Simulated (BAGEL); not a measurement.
**BBrCl2 (BCl2Br): HF/STO-3G (density fitting with qzvpp-jkfit)**

Aim: the vertical singlet–triplet gap of BBrCl2 (BCl2Br) at HF/STO-3G (density fitting with qzvpp-jkfit), from 2 runs. 

The results are computed with BAGEL 1.2.2.

2 further runs of the same task are left out: 2 set aside as unsound or not needed.

### 1 The molecule

The species is BBrCl2 (4 atoms), meant as a singlet with charge 0. SMILES: `ClB(Cl)Br`. The coordinates come from a GFN2-xTB relaxation.

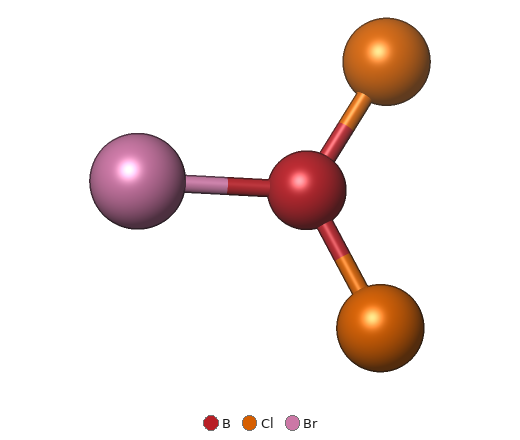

Viewed from a chosen angle; boron red, chlorine orange, bromine pink.

### 2 The energy at HF/STO-3G (density fitting with qzvpp-jkfit)

calc.json reads:

```json
{ "bagel": [

{
  "title": "molecule",
  "basis": "sto-3g",
  "df_basis": "qzvpp-jkfit",
  "angstrom": true,
  "geometry": [
    { "atom": "B", "xyz": [       0.019750,       0.036240,       0.011240 ] },
    { "atom": "Cl", "xyz": [       1.741900,       0.003890,       0.020350 ] },
    { "atom": "Cl", "xyz": [      -0.819510,       1.540610,      -0.008590 ] },
    { "atom": "Br", "xyz": [      -0.942150,      -1.580750,      -0.022990 ] }
  ]
},

{
  "title": "hf"
},

{
  "title": "print",
  "file": "orbitals.molden",
  "orbitals": true
}

]}
```

Launch:

```console
$ BAGEL_NUM_THREADS=1 BAGEL calc.json > calc.out
```

Output:

```text
* using 1 threads per process

  ===============================================================
  ===============================================================

  *** Geometry ***

  { "atom" : "B", "xyz" : [      0.037322,      0.068484,      0.021241 ] },
  { "atom" : "Cl", "xyz" : [      3.291714,      0.007351,      0.038456 ] },
  { "atom" : "Cl", "xyz" : [     -1.548649,      2.911331,     -0.016233 ] },
  { "atom" : "Br", "xyz" : [     -1.780405,     -2.987185,     -0.043445 ] },

  Number of auxiliary basis functions:      597

  Since a DF basis is specified, we compute 2- and 3-index integrals:
    o Being stored without compression. Storage requirement is 0.008 GB

  Number of basis functions:       41
  Number of electrons      :       74

    * METHOD: MOLECULE                             0.58

  *** RHF ***

  === Nuclear Repulsion ===
   354.4320859521

      * DIIS with orbital gradients will be used.

  === RHF iteration (sto-3g) ===
      0      -3478.18292933          0.01379363           0.12
      1      -3478.29762867          0.00590850           0.11
      2      -3478.31754708          0.00049764           0.11
      3      -3478.31781135          0.00003879           0.11
      4      -3478.31781326          0.00001522           0.12
      5      -3478.31781362          0.00000213           0.11
      6      -3478.31781363          0.00000019           0.12
      7      -3478.31781363          0.00000005           0.12
      8      -3478.31781363          0.00000001           0.13
      9      -3478.31781363          0.00000000           0.12
    * SCF iteration converged.

    * Permanent dipole moment:
           (    0.148412,     0.242081,    -0.016874) a.u.

    * METHOD: HF                                   1.50

    * METHOD: PRINT                                0.00

  ===============================================================
```

Wall time 2.5 s (1 thread of Intel Xeon at 2.50GHz (Skylake/Cascade Lake), shared host).

### 3 The triplet

calc.json reads:

```json
{ "bagel" : [

{
  "title" : "molecule",
  "basis" : "sto-3g",
  "df_basis" : "qzvpp-jkfit",
  "angstrom" : "true",
  "geometry" : [
    { "atom" : "B", "xyz" : [    0.019750,    0.036240,    0.011240 ] },
    { "atom" : "Cl", "xyz" : [    1.741900,    0.003890,    0.020350 ] },
    { "atom" : "Cl", "xyz" : [   -0.819510,    1.540610,   -0.008590 ] },
    { "atom" : "Br", "xyz" : [   -0.942150,   -1.580750,   -0.022990 ] }
  ]
},
{
  "title" : "uhf",
  "charge" : 0,
  "nopen" : 2
},
{
  "title" : "print",
  "file" : "orbitals.molden",
  "orbitals" : "true"
}

]}
```

Launch:

```console
$ BAGEL_NUM_THREADS=1 BAGEL calc.json > calc.out
```

Output:

```text
* using 1 threads per process

  ===============================================================
  ===============================================================

  *** Geometry ***

  { "atom" : "B", "xyz" : [      0.037322,      0.068484,      0.021241 ] },
  { "atom" : "Cl", "xyz" : [      3.291714,      0.007351,      0.038456 ] },
  { "atom" : "Cl", "xyz" : [     -1.548649,      2.911331,     -0.016233 ] },
  { "atom" : "Br", "xyz" : [     -1.780405,     -2.987185,     -0.043445 ] },

  Number of auxiliary basis functions:      597

  Since a DF basis is specified, we compute 2- and 3-index integrals:
    o Being stored without compression. Storage requirement is 0.008 GB

  Number of basis functions:       41
  Number of electrons      :       74

    * METHOD: MOLECULE                             0.69

  *** Open-shell HF ***

  === Nuclear Repulsion ===
   354.4320859521

      * DIIS with orbital gradients will be used.

  === UHF iteration (sto-3g) ===
      0      -3478.06527613          0.01313542           0.25
      1      -3478.10877715          0.00285536           0.21
      2      -3478.11178613          0.00098698           0.22
      3      -3478.11251441          0.00041147           0.19
      4      -3478.11275078          0.00016560           0.18
      5      -3478.11280798          0.00002916           0.21
      6      -3478.11280979          0.00001270           0.19
      7      -3478.11281012          0.00000699           0.24
      8      -3478.11281025          0.00000140           0.25
      9      -3478.11281026          0.00000052           0.25
     10      -3478.11281026          0.00000036           0.26
     11      -3478.11281026          0.00000021           0.27
     12      -3478.11281026          0.00000005           0.21
     13      -3478.11281026          0.00000002           0.20
     14      -3478.11281026          0.00000001           0.18
     15      -3478.11281026          0.00000001           0.19
    * SCF iteration converged.

    * S^2 (UHF) is 2.0103

    * Permanent dipole moment:
           (    1.312770,     2.200368,     0.041655) a.u.

    * METHOD: UHF                                  3.85

    * METHOD: PRINT                                0.00

  ===============================================================
```

Wall time 5.1 s (1 thread of Intel Xeon at 2.50GHz (Skylake/Cascade Lake), shared host).

### 4 Outcome

At HF/STO-3G (density fitting with qzvpp-jkfit):

| quantity | value |
| --- | --- |
| singlet: total energy | -3478.31781 Eh |
| singlet: dipole moment | 0.72 D |
| singlet: HOMO energy | -9.80 eV |
| singlet: LUMO energy | 4.73 eV |
| singlet: HOMO–LUMO gap | 14.53 eV |
| triplet: total energy | -3478.11281 Eh |
| triplet: dipole moment | 6.51 D |
| triplet: ⟨S²⟩ | 2.010 |
| vertical energy of the triplet above the singlet | 5.578 eV |

In words: At this shape the triplet lies 5.58 eV (129 kcal/mol) above the singlet. In a minimal basis such a difference can be off by several eV, whatever the method.
